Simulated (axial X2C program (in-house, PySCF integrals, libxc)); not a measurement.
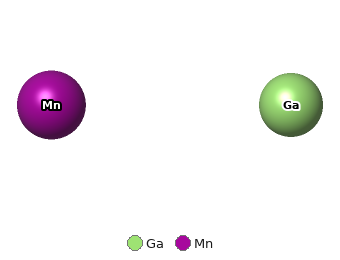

The molecule at the reference distance of 2.663 Å.

## Run report: GaMn, relativistic diatomic calculation

System: GaMn, single determinant with Ω = 3.
Method: LDA, two-component X2C with atomic mean-field Coulomb and Gaunt terms, Ga dyall-cv3z, Mn dyall-cv3z (cores contracted) (axial X2C program (in-house, PySCF integrals, libxc)).

## Input
```
{"zs": [31, 25], "q": 0, "bas": ["dyall-cv3z", "dyall-cv3z"], "levels": ["PBE0", "HF", "LDA"], "cc": true, "r0": 2.43, "thr": -1.0, "nmax": 90, "npts": 10, "nst": 2, "ntry": 6}
```

The line is the task of a batch: nuclear charges, charge, bases, the levels to run, a first guess of the distance and further settings. This report covers LDA with spin-orbit coupling. The log is that of the reference distance 2.663 Å.

Hardware: 1 thread of Intel Xeon (Sapphire Rapids), 16 GiB of memory available, shared host.

Launched within a batch (the task file carries these settings):
```bash
python <driver script> task.json out
```

## Output
```
two-component X2C + atomic mean field  LDA
basis functions 216  fitting functions 1223  grid points 5804
iter        total energy     max residual
   1      -3096.053872627     1.92e-01
   2      -3096.072336958     2.19e-02
   3      -3096.075997493     2.85e-02
   4      -3096.077032001     2.55e-02
   5      -3096.077891853     5.19e-03
   6      -3096.077958361     1.67e-03
   7      -3096.077978643     1.36e-03
   8      -3096.077983999     2.25e-04
   9      -3096.077984259     3.05e-04
  10      -3096.077984872     2.45e-05
  11      -3096.077984883     1.19e-05
  12      -3096.077984887     4.71e-06
converged
one-electron -4610.25807045  Coulomb 1484.17955248  exact exchange 0.00000000  xc functional -123.05721688  nuclear repulsion 154.00388226  atomic mean-field constant -0.94613230
```

## The points of the curve

```
R (Å)   E (hartree)  dipole (D; origin at the first atom, positive when the second is positive)  highest filled (eV)  lowest empty (eV)
2.503  −3096.080231                                                                        0.57                −3.68              −3.63
2.583  −3096.079489                                                                        0.51                −3.60              −3.54
2.663  −3096.077985                                                                        0.44                −3.53              −3.47
2.756  −3096.075563                                                                        0.35                −3.45              −3.40
2.849  −3096.072666                                                                        0.26                −3.40              −3.34
```

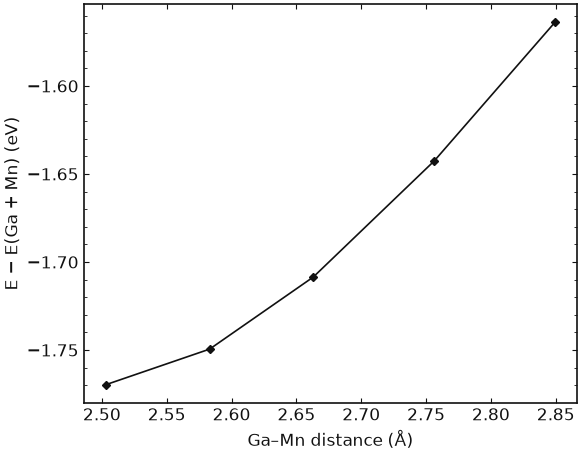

Energy at 5 bond lengths, for one set of occupations held fixed; the line joins the points. The lowest point is at 2.50 Å, the end of the range, so no minimum is bracketed. The lowest point lies 1.77 eV below Ga + Mn.

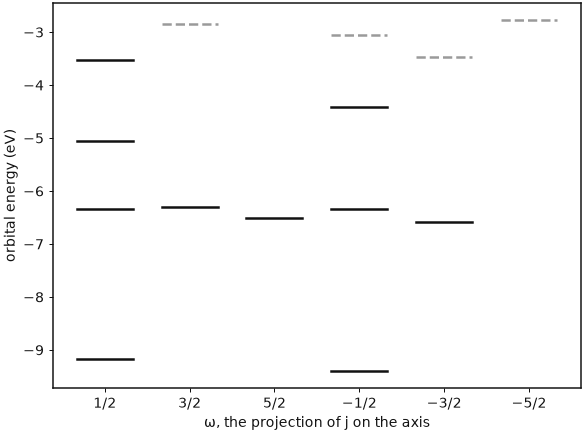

Orbital energies near the frontier at 2.66 Å, filled (solid) and empty (dashed). The highest filled spinor (1/2; 51 % Mn d, 43 % Ga p) lies at −3.53 eV, the lowest empty one (−3/2; 52 % Mn d, 41 % Ga p) at −3.47 eV.

## Summary

```
   quantity      value
    outcome  converged
  wall time      2.7 s
peak memory    0.7 GiB
```

## Notes

Caveats: 5 of the 10 points asked for were kept.
